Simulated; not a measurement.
**Molecular dynamics of GeH₅ClO (part 1 of 5)**

- system: GeH₅ClO
- method: RKS PBE0/def2-SVP

It belongs to a series of runs on one base structure; here: dynamics from the highest image of the converged band. Figures and captions count atoms from 1; the log counts them from 0 in places.

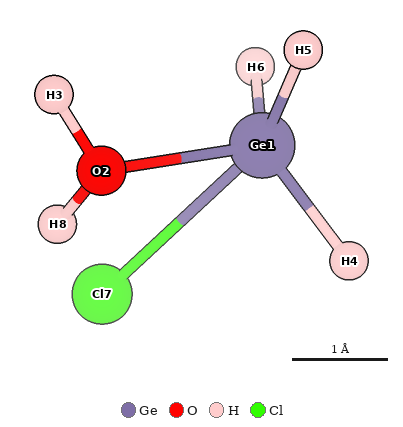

**Figure 1.** The starting structure (ball-and-stick view, seen at a tilt; atoms are numbered from 1 in the order of the input). Sticks mark near contacts. Bond lengths as drawn: Cl–Ge 2.63 Å, Ge–H 1.52 to 1.56 Å, Ge–O 2.02 Å and H–O 0.97 to 1.04 Å.

### Input
```yaml
crystal:
  periodic: [false, false, false]
  atoms:
    - { symbol: Ge, position_ang: [0.07366, -0.156703, -0.081419] }
    - { symbol: O, position_ang: [0.08682, -0.070116, 1.932393] }
    - { symbol: H, position_ang: [-0.780031, -0.057409, 2.363589] }
    - { symbol: H, position_ang: [1.417238, 0.276038, -0.658351] }
    - { symbol: H, position_ang: [-0.838495, 1.109895, -0.037436] }
    - { symbol: H, position_ang: [-0.769068, -1.240556, -0.756708] }
    - { symbol: Cl, position_ang: [1.346861, -2.210275, 0.950574] }
    - { symbol: H, position_ang: [0.563714, -0.982373, 2.045057] }
basis:
  gaussian: { orbitals: def2-SVP }
hamiltonian:
  xc: pbe0
md:
  timestep: 0.5
  n_steps: 200
  ensemble: nve
  temperature: 300.0
  initial_velocities: maxwell_boltzmann
  seed: 5478
```

Launch command:
```bash
dft run input.yaml --threads 2 --pin off --max-ram 3072MiB --backend cpu --events-out ev --progress --plain --runs-dir out
```

### Output
```
Engine: dft, aarch64-unknown-linux-gnu
Functional definition: PBE0
  parameter a = 0.25
  parameter kappa = 0.804
  parameter beta = 0.06672455060314922
  exchange = (1 - a)*pbe_x(kappa = kappa, mu = beta*pi^2/3) + a*exact_x
  correlation = pbe_c(beta = beta)
929 factors; integrals over basis functions are off by at most 2.8e-4 eV
mean field evaluation 1: about -71140.4713 eV, gradient 4.0e1 eV
mean field evaluation 2: about -71137.8790 eV, gradient 5.6e1 eV
mean field evaluation 4: about -71143.1089 eV, gradient 1.7e0 eV
mean field evaluation 8: about -71143.1270 eV, gradient 1.0e-1 eV
mean field -71143.12704294 eV, -2614.4616962844 hartree, gradient 2.2e-5 eV, S^2 0.000000; 0 other end points of the search recorded, 0 dependent functions left out
the calculation of the forces begins
reference -71143.12706653 eV, -2614.4616971516 hartree; 31, 31 occupied and 58, 58 virtual orbitals, 929 factors
md step     0: t =     0.00 fs  T =   300.0 K  F+E_penalty+E_count = -71143.12704294 eV  E_kin = 0.232668 eV  conserved = -71142.89437494 eV  (26 SCF iters)
these checks for a lower state are left out or cut short: starts, cluster_reference, orbital_swaps, neighbouring_geometries, increment
929 factors; integrals over basis functions are off by at most 2.8e-4 eV
mean field evaluation 16: about -71143.1048 eV, gradient 1.2e0 eV
mean field -71143.12029402 eV, -2614.4614482662 hartree, gradient 1.3e-5 eV, S^2 0.000000; 0 other end points of the search recorded, 0 dependent functions left out
the calculation of the forces begins
reference -71143.12031764 eV, -2614.4614491342 hartree; 31, 31 occupied and 58, 58 virtual orbitals, 929 factors
md step     1: t =     0.50 fs  T =   291.5 K  F+E_penalty+E_count = -71143.12029402 eV  E_kin = 0.226042 eV  conserved = -71142.89425213 eV  (30 SCF iters)
[... from here on the SCF iterations and repeated set-up lines of each step are left out, up to the last step ...]
md step     2: t =     1.00 fs  T =   268.7 K  F+E_penalty+E_count = -71143.10221927 eV  E_kin = 0.208361 eV  conserved = -71142.89385818 eV  (30 SCF iters)
md step     3: t =     1.50 fs  T =   239.4 K  F+E_penalty+E_count = -71143.07900522 eV  E_kin = 0.185644 eV  conserved = -71142.89336093 eV  (29 SCF iters)
md step     4: t =     2.00 fs  T =   213.2 K  F+E_penalty+E_count = -71143.05833598 eV  E_kin = 0.165325 eV  conserved = -71142.89301082 eV  (29 SCF iters)
md step     5: t =     2.50 fs  T =   196.8 K  F+E_penalty+E_count = -71143.04562249 eV  E_kin = 0.152656 eV  conserved = -71142.89296688 eV  (29 SCF iters)
md step     6: t =     3.00 fs  T =   191.4 K  F+E_penalty+E_count = -71143.04162772 eV  E_kin = 0.148447 eV  conserved = -71142.89318038 eV  (31 SCF iters)
md step     7: t =     3.50 fs  T =   193.0 K  F+E_penalty+E_count = -71143.04314403 eV  E_kin = 0.149683 eV  conserved = -71142.89346088 eV  (30 SCF iters)
md step     8: t =     4.00 fs  T =   196.2 K  F+E_penalty+E_count = -71143.04581531 eV  E_kin = 0.152178 eV  conserved = -71142.89363758 eV  (29 SCF iters)
md step     9: t =     4.50 fs  T =   197.4 K  F+E_penalty+E_count = -71143.04677316 eV  E_kin = 0.153122 eV  conserved = -71142.89365106 eV  (28 SCF iters)
md step    10: t =     5.00 fs  T =   196.1 K  F+E_penalty+E_count = -71143.04562204 eV  E_kin = 0.152078 eV  conserved = -71142.89354409 eV  (29 SCF iters)
md step    11: t =     5.50 fs  T =   194.0 K  F+E_penalty+E_count = -71143.04386097 eV  E_kin = 0.150458 eV  conserved = -71142.89340347 eV  (30 SCF iters)
md step    12: t =     6.00 fs  T =   193.8 K  F+E_penalty+E_count = -71143.04358759 eV  E_kin = 0.150280 eV  conserved = -71142.89330764 eV  (29 SCF iters)
md step    13: t =     6.50 fs  T =   197.2 K  F+E_penalty+E_count = -71143.04624005 eV  E_kin = 0.152931 eV  conserved = -71142.89330933 eV  (31 SCF iters)
md step    14: t =     7.00 fs  T =   204.1 K  F+E_penalty+E_count = -71143.05175130 eV  E_kin = 0.158326 eV  conserved = -71142.89342512 eV  (31 SCF iters)
md step    15: t =     7.50 fs  T =   212.3 K  F+E_penalty+E_count = -71143.05829391 eV  E_kin = 0.164664 eV  conserved = -71142.89363008 eV  (30 SCF iters)
md step    16: t =     8.00 fs  T =   217.7 K  F+E_penalty+E_count = -71143.06270488 eV  E_kin = 0.168850 eV  conserved = -71142.89385509 eV  (30 SCF iters)
md step    17: t =     8.50 fs  T =   216.1 K  F+E_penalty+E_count = -71143.06161091 eV  E_kin = 0.167615 eV  conserved = -71142.89399549 eV  (27 SCF iters)
md step    18: t =     9.00 fs  T =   205.2 K  F+E_penalty+E_count = -71143.05306518 eV  E_kin = 0.159117 eV  conserved = -71142.89394841 eV  (31 SCF iters)
md step    19: t =     9.50 fs  T =   186.2 K  F+E_penalty+E_count = -71143.03807691 eV  E_kin = 0.144395 eV  conserved = -71142.89368150 eV  (31 SCF iters)
md step    20: t =    10.00 fs  T =   164.6 K  F+E_penalty+E_count = -71143.02099004 eV  E_kin = 0.127695 eV  conserved = -71142.89329548 eV  (30 SCF iters)
md step    21: t =    10.50 fs  T =   148.1 K  F+E_penalty+E_count = -71143.00785167 eV  E_kin = 0.114849 eV  conserved = -71142.89300245 eV  (29 SCF iters)
md step    22: t =    11.00 fs  T =   142.1 K  F+E_penalty+E_count = -71143.00320092 eV  E_kin = 0.110214 eV  conserved = -71142.89298642 eV  (30 SCF iters)
md step    23: t =    11.50 fs  T =   147.1 K  F+E_penalty+E_count = -71143.00735544 eV  E_kin = 0.114105 eV  conserved = -71142.89325087 eV  (30 SCF iters)
md step    24: t =    12.00 fs  T =   158.3 K  F+E_penalty+E_count = -71143.01637242 eV  E_kin = 0.122759 eV  conserved = -71142.89361355 eV  (30 SCF iters)
md step    25: t =    12.50 fs  T =   168.8 K  F+E_penalty+E_count = -71143.02476679 eV  E_kin = 0.130916 eV  conserved = -71142.89385047 eV  (31 SCF iters)
md step    26: t =    13.00 fs  T =   174.1 K  F+E_penalty+E_count = -71143.02889269 eV  E_kin = 0.135047 eV  conserved = -71142.89384597 eV  (30 SCF iters)
md step    27: t =    13.50 fs  T =   174.2 K  F+E_penalty+E_count = -71143.02874305 eV  E_kin = 0.135104 eV  conserved = -71142.89363935 eV  (31 SCF iters)
md step    28: t =    14.00 fs  T =   172.8 K  F+E_penalty+E_count = -71143.02740466 eV  E_kin = 0.134030 eV  conserved = -71142.89337432 eV  (30 SCF iters)
md step    29: t =    14.50 fs  T =   174.9 K  F+E_penalty+E_count = -71143.02887430 eV  E_kin = 0.135663 eV  conserved = -71142.89321097 eV  (31 SCF iters)
md step    30: t =    15.00 fs  T =   183.5 K  F+E_penalty+E_count = -71143.03559574 eV  E_kin = 0.142352 eV  conserved = -71142.89324335 eV  (30 SCF iters)
md step    31: t =    15.50 fs  T =   198.0 K  F+E_penalty+E_count = -71143.04698792 eV  E_kin = 0.153526 eV  conserved = -71142.89346216 eV  (30 SCF iters)
md step    32: t =    16.00 fs  T =   213.8 K  F+E_penalty+E_count = -71143.05955939 eV  E_kin = 0.165786 eV  conserved = -71142.89377356 eV  (31 SCF iters)
md step    33: t =    16.50 fs  T =   224.7 K  F+E_penalty+E_count = -71143.06835408 eV  E_kin = 0.174305 eV  conserved = -71142.89404894 eV  (31 SCF iters)
md step    34: t =    17.00 fs  T =   225.4 K  F+E_penalty+E_count = -71143.06899217 eV  E_kin = 0.174824 eV  conserved = -71142.89416800 eV  (31 SCF iters)
md step    35: t =    17.50 fs  T =   213.5 K  F+E_penalty+E_count = -71143.05960599 eV  E_kin = 0.165557 eV  conserved = -71142.89404936 eV  (27 SCF iters)
md step    36: t =    18.00 fs  T =   191.4 K  F+E_penalty+E_count = -71143.04210846 eV  E_kin = 0.148418 eV  conserved = -71142.89369051 eV  (31 SCF iters)
md step    37: t =    18.50 fs  T =   166.3 K  F+E_penalty+E_count = -71143.02215264 eV  E_kin = 0.128944 eV  conserved = -71142.89320894 eV  (31 SCF iters)
md step    38: t =    19.00 fs  T =   147.5 K  F+E_penalty+E_count = -71143.00724313 eV  E_kin = 0.114426 eV  conserved = -71142.89281713 eV  (24 SCF iters)
md step    39: t =    19.50 fs  T =   142.8 K  F+E_penalty+E_count = -71143.00343141 eV  E_kin = 0.110721 eV  conserved = -71142.89271035 eV  (24 SCF iters)
md step    40: t =    20.00 fs  T =   154.0 K  F+E_penalty+E_count = -71143.01238866 eV  E_kin = 0.119468 eV  conserved = -71142.89292100 eV  (23 SCF iters)
md step    41: t =    20.50 fs  T =   177.4 K  F+E_penalty+E_count = -71143.03089784 eV  E_kin = 0.137594 eV  conserved = -71142.89330429 eV  (31 SCF iters)
md step    42: t =    21.00 fs  T =   205.4 K  F+E_penalty+E_count = -71143.05298742 eV  E_kin = 0.159320 eV  conserved = -71142.89366730 eV  (30 SCF iters)
md step    43: t =    21.50 fs  T =   230.8 K  F+E_penalty+E_count = -71143.07289943 eV  E_kin = 0.179007 eV  conserved = -71142.89389264 eV  (30 SCF iters)
md step    44: t =    22.00 fs  T =   248.9 K  F+E_penalty+E_count = -71143.08698807 eV  E_kin = 0.193020 eV  conserved = -71142.89396760 eV  (31 SCF iters)
md step    45: t =    22.50 fs  T =   258.0 K  F+E_penalty+E_count = -71143.09405588 eV  E_kin = 0.200126 eV  conserved = -71142.89392948 eV  (30 SCF iters)
md step    46: t =    23.00 fs  T =   259.2 K  F+E_penalty+E_count = -71143.09483931 eV  E_kin = 0.201025 eV  conserved = -71142.89381401 eV  (30 SCF iters)
md step    47: t =    23.50 fs  T =   255.0 K  F+E_penalty+E_count = -71143.09139815 eV  E_kin = 0.197748 eV  conserved = -71142.89364981 eV  (30 SCF iters)
md step    48: t =    24.00 fs  T =   248.9 K  F+E_penalty+E_count = -71143.08653851 eV  E_kin = 0.193052 eV  conserved = -71142.89348683 eV  (30 SCF iters)
md step    49: t =    24.50 fs  T =   244.4 K  F+E_penalty+E_count = -71143.08293926 eV  E_kin = 0.189533 eV  conserved = -71142.89340601 eV  (31 SCF iters)
md step    50: t =    25.00 fs  T =   243.0 K  F+E_penalty+E_count = -71143.08190819 eV  E_kin = 0.188436 eV  conserved = -71142.89347246 eV  (31 SCF iters)
md step    51: t =    25.50 fs  T =   243.5 K  F+E_penalty+E_count = -71143.08248511 eV  E_kin = 0.188828 eV  conserved = -71142.89365671 eV  (31 SCF iters)
md step    52: t =    26.00 fs  T =   242.6 K  F+E_penalty+E_count = -71143.08199618 eV  E_kin = 0.188184 eV  conserved = -71142.89381190 eV  (31 SCF iters)
md step    53: t =    26.50 fs  T =   237.9 K  F+E_penalty+E_count = -71143.07827441 eV  E_kin = 0.184501 eV  conserved = -71142.89377363 eV  (31 SCF iters)
md step    54: t =    27.00 fs  T =   230.2 K  F+E_penalty+E_count = -71143.07204507 eV  E_kin = 0.178530 eV  conserved = -71142.89351552 eV  (27 SCF iters)
md step    55: t =    27.50 fs  T =   224.4 K  F+E_penalty+E_count = -71143.06723590 eV  E_kin = 0.174030 eV  conserved = -71142.89320622 eV  (31 SCF iters)
md step    56: t =    28.00 fs  T =   226.1 K  F+E_penalty+E_count = -71143.06844269 eV  E_kin = 0.175358 eV  conserved = -71142.89308437 eV  (31 SCF iters)
md step    57: t =    28.50 fs  T =   237.5 K  F+E_penalty+E_count = -71143.07744001 eV  E_kin = 0.184196 eV  conserved = -71142.89324385 eV  (31 SCF iters)
md step    58: t =    29.00 fs  T =   255.6 K  F+E_penalty+E_count = -71143.09177851 eV  E_kin = 0.198217 eV  conserved = -71142.89356133 eV  (31 SCF iters)
md step    59: t =    29.50 fs  T =   274.3 K  F+E_penalty+E_count = -71143.10654864 eV  E_kin = 0.212723 eV  conserved = -71142.89382591 eV  (30 SCF iters)
md step    60: t =    30.00 fs  T =   288.3 K  F+E_penalty+E_count = -71143.11750506 eV  E_kin = 0.223593 eV  conserved = -71142.89391216 eV  (30 SCF iters)
md step    61: t =    30.50 fs  T =   295.5 K  F+E_penalty+E_count = -71143.12303677 eV  E_kin = 0.229202 eV  conserved = -71142.89383485 eV  (31 SCF iters)
md step    62: t =    31.00 fs  T =   297.0 K  F+E_penalty+E_count = -71143.12407041 eV  E_kin = 0.230379 eV  conserved = -71142.89369109 eV  (29 SCF iters)
md step    63: t =    31.50 fs  T =   295.4 K  F+E_penalty+E_count = -71143.12267526 eV  E_kin = 0.229098 eV  conserved = -71142.89357687 eV  (30 SCF iters)
md step    64: t =    32.00 fs  T =   292.8 K  F+E_penalty+E_count = -71143.12060236 eV  E_kin = 0.227064 eV  conserved = -71142.89353821 eV  (30 SCF iters)
md step    65: t =    32.50 fs  T =   290.1 K  F+E_penalty+E_count = -71143.11854615 eV  E_kin = 0.224984 eV  conserved = -71142.89356184 eV  (31 SCF iters)
md step    66: t =    33.00 fs  T =   287.1 K  F+E_penalty+E_count = -71143.11629165 eV  E_kin = 0.222691 eV  conserved = -71142.89360020 eV  (30 SCF iters)
md step    67: t =    33.50 fs  T =   283.4 K  F+E_penalty+E_count = -71143.11340065 eV  E_kin = 0.219791 eV  conserved = -71142.89360967 eV  (31 SCF iters)
md step    68: t =    34.00 fs  T =   278.9 K  F+E_penalty+E_count = -71143.10986451 eV  E_kin = 0.216285 eV  conserved = -71142.89357938 eV  (30 SCF iters)
md step    69: t =    34.50 fs  T =   274.4 K  F+E_penalty+E_count = -71143.10632149 eV  E_kin = 0.212807 eV  conserved = -71142.89351449 eV  (29 SCF iters)
md step    70: t =    35.00 fs  T =   271.5 K  F+E_penalty+E_count = -71143.10399916 eV  E_kin = 0.210587 eV  conserved = -71142.89341187 eV  (30 SCF iters)
md step    71: t =    35.50 fs  T =   272.7 K  F+E_penalty+E_count = -71143.10473614 eV  E_kin = 0.211465 eV  conserved = -71142.89327075 eV  (30 SCF iters)
md step    72: t =    36.00 fs  T =   280.7 K  F+E_penalty+E_count = -71143.11084392 eV  E_kin = 0.217685 eV  conserved = -71142.89315844 eV  (27 SCF iters)
md step    73: t =    36.50 fs  T =   297.5 K  F+E_penalty+E_count = -71143.12396796 eV  E_kin = 0.230757 eV  conserved = -71142.89321090 eV  (31 SCF iters)
md step    74: t =    37.00 fs  T =   321.9 K  F+E_penalty+E_count = -71143.14313491 eV  E_kin = 0.249647 eV  conserved = -71142.89348780 eV  (31 SCF iters)
md step    75: t =    37.50 fs  T =   348.3 K  F+E_penalty+E_count = -71143.16397061 eV  E_kin = 0.270103 eV  conserved = -71142.89386745 eV  (31 SCF iters)
md step    76: t =    38.00 fs  T =   369.3 K  F+E_penalty+E_count = -71143.18054571 eV  E_kin = 0.286414 eV  conserved = -71142.89413173 eV  (31 SCF iters)
md step    77: t =    38.50 fs  T =   379.7 K  F+E_penalty+E_count = -71143.18863302 eV  E_kin = 0.294486 eV  conserved = -71142.89414722 eV  (31 SCF iters)
md step    78: t =    39.00 fs  T =   378.9 K  F+E_penalty+E_count = -71143.18779111 eV  E_kin = 0.293852 eV  conserved = -71142.89393937 eV  (30 SCF iters)
md step    79: t =    39.50 fs  T =   370.6 K  F+E_penalty+E_count = -71143.18108615 eV  E_kin = 0.287451 eV  conserved = -71142.89363481 eV  (31 SCF iters)
md step    80: t =    40.00 fs  T =   360.8 K  F+E_penalty+E_count = -71143.17320570 eV  E_kin = 0.279836 eV  conserved = -71142.89336945 eV  (31 SCF iters)
md step    81: t =    40.50 fs  T =   354.7 K  F+E_penalty+E_count = -71143.16833439 eV  E_kin = 0.275101 eV  conserved = -71142.89323315 eV  (30 SCF iters)
md step    82: t =    41.00 fs  T =   355.1 K  F+E_penalty+E_count = -71143.16869306 eV  E_kin = 0.275437 eV  conserved = -71142.89325610 eV  (30 SCF iters)
md step    83: t =    41.50 fs  T =   361.8 K  F+E_penalty+E_count = -71143.17403382 eV  E_kin = 0.280623 eV  conserved = -71142.89341100 eV  (31 SCF iters)
md step    84: t =    42.00 fs  T =   371.9 K  F+E_penalty+E_count = -71143.18207317 eV  E_kin = 0.288450 eV  conserved = -71142.89362274 eV  (31 SCF iters)
md step    85: t =    42.50 fs  T =   381.5 K  F+E_penalty+E_count = -71143.18969953 eV  E_kin = 0.295912 eV  conserved = -71142.89378759 eV  (29 SCF iters)
md step    86: t =    43.00 fs  T =   387.9 K  F+E_penalty+E_count = -71143.19461854 eV  E_kin = 0.300812 eV  conserved = -71142.89380619 eV  (29 SCF iters)
md step    87: t =    43.50 fs  T =   391.0 K  F+E_penalty+E_count = -71143.19685976 eV  E_kin = 0.303223 eV  conserved = -71142.89363635 eV  (30 SCF iters)
md step    88: t =    44.00 fs  T =   394.6 K  F+E_penalty+E_count = -71143.19934869 eV  E_kin = 0.306009 eV  conserved = -71142.89333983 eV  (30 SCF iters)
md step    89: t =    44.50 fs  T =   404.5 K  F+E_penalty+E_count = -71143.20681793 eV  E_kin = 0.313720 eV  conserved = -71142.89309801 eV  (29 SCF iters)
md step    90: t =    45.00 fs  T =   425.3 K  F+E_penalty+E_count = -71143.22294552 eV  E_kin = 0.329816 eV  conserved = -71142.89312937 eV  (27 SCF iters)
md step    91: t =    45.50 fs  T =   455.9 K  F+E_penalty+E_count = -71143.24709487 eV  E_kin = 0.353589 eV  conserved = -71142.89350568 eV  (29 SCF iters)
md step    92: t =    46.00 fs  T =   489.1 K  F+E_penalty+E_count = -71143.27334128 eV  E_kin = 0.379302 eV  conserved = -71142.89403885 eV  (30 SCF iters)
md step    93: t =    46.50 fs  T =   514.4 K  F+E_penalty+E_count = -71143.29332351 eV  E_kin = 0.398916 eV  conserved = -71142.89440740 eV  (29 SCF iters)
md step    94: t =    47.00 fs  T =   524.4 K  F+E_penalty+E_count = -71143.30107295 eV  E_kin = 0.406666 eV  conserved = -71142.89440703 eV  (29 SCF iters)
md step    95: t =    47.50 fs  T =   518.5 K  F+E_penalty+E_count = -71143.29620798 eV  E_kin = 0.402144 eV  conserved = -71142.89406426 eV  (29 SCF iters)
md step    96: t =    48.00 fs  T =   503.0 K  F+E_penalty+E_count = -71143.28369956 eV  E_kin = 0.390137 eV  conserved = -71142.89356234 eV  (30 SCF iters)
md step    97: t =    48.50 fs  T =   487.5 K  F+E_penalty+E_count = -71143.27116347 eV  E_kin = 0.378055 eV  conserved = -71142.89310797 eV  (29 SCF iters)
md step    98: t =    49.00 fs  T =   480.7 K  F+E_penalty+E_count = -71143.26564247 eV  E_kin = 0.372795 eV  conserved = -71142.89284795 eV  (29 SCF iters)
md step    99: t =    49.50 fs  T =   487.9 K  F+E_penalty+E_count = -71143.27122811 eV  E_kin = 0.378381 eV  conserved = -71142.89284716 eV  (24 SCF iters)
md step   100: t =    50.00 fs  T =   509.2 K  F+E_penalty+E_count = -71143.28798173 eV  E_kin = 0.394893 eV  conserved = -71142.89308848 eV  (29 SCF iters)
md step   101: t =    50.50 fs  T =   539.9 K  F+E_penalty+E_count = -71143.31217370 eV  E_kin = 0.418688 eV  conserved = -71142.89348548 eV  (29 SCF iters)
md step   102: t =    51.00 fs  T =   572.3 K  F+E_penalty+E_count = -71143.33770990 eV  E_kin = 0.443822 eV  conserved = -71142.89388795 eV  (28 SCF iters)
md step   103: t =    51.50 fs  T =   598.8 K  F+E_penalty+E_count = -71143.35854578 eV  E_kin = 0.464431 eV  conserved = -71142.89411458 eV  (28 SCF iters)
md step   104: t =    52.00 fs  T =   615.7 K  F+E_penalty+E_count = -71143.37151008 eV  E_kin = 0.477486 eV  conserved = -71142.89402398 eV  (28 SCF iters)
md step   105: t =    52.50 fs  T =   625.0 K  F+E_penalty+E_count = -71143.37837390 eV  E_kin = 0.484750 eV  conserved = -71142.89362366 eV  (29 SCF iters)
md step   106: t =    53.00 fs  T =   634.9 K  F+E_penalty+E_count = -71143.38556693 eV  E_kin = 0.492432 eV  conserved = -71142.89313480 eV  (29 SCF iters)
md step   107: t =    53.50 fs  T =   654.7 K  F+E_penalty+E_count = -71143.40065156 eV  E_kin = 0.507739 eV  conserved = -71142.89291298 eV  (28 SCF iters)
md step   108: t =    54.00 fs  T =   688.3 K  F+E_penalty+E_count = -71143.42696806 eV  E_kin = 0.533786 eV  conserved = -71142.89318182 eV  (28 SCF iters)
md step   109: t =    54.50 fs  T =   730.5 K  F+E_penalty+E_count = -71143.46037958 eV  E_kin = 0.566572 eV  conserved = -71142.89380728 eV  (26 SCF iters)
md step   110: t =    55.00 fs  T =   769.7 K  F+E_penalty+E_count = -71143.49129813 eV  E_kin = 0.596913 eV  conserved = -71142.89438523 eV  (28 SCF iters)
md step   111: t =    55.50 fs  T =   794.4 K  F+E_penalty+E_count = -71143.51068927 eV  E_kin = 0.616118 eV  conserved = -71142.89457104 eV  (28 SCF iters)
md step   112: t =    56.00 fs  T =   800.8 K  F+E_penalty+E_count = -71143.51533799 eV  E_kin = 0.621038 eV  conserved = -71142.89430015 eV  (28 SCF iters)
```

Cost: the PBE0/def2-SVP dynamics run behind this (8 atoms in its input) took 5.6 min (wall time) on 2 threads of Arm Neoverse V2, with a peak memory of 0.18 GiB. The host was shared, so the time is rough. The program was a development build.
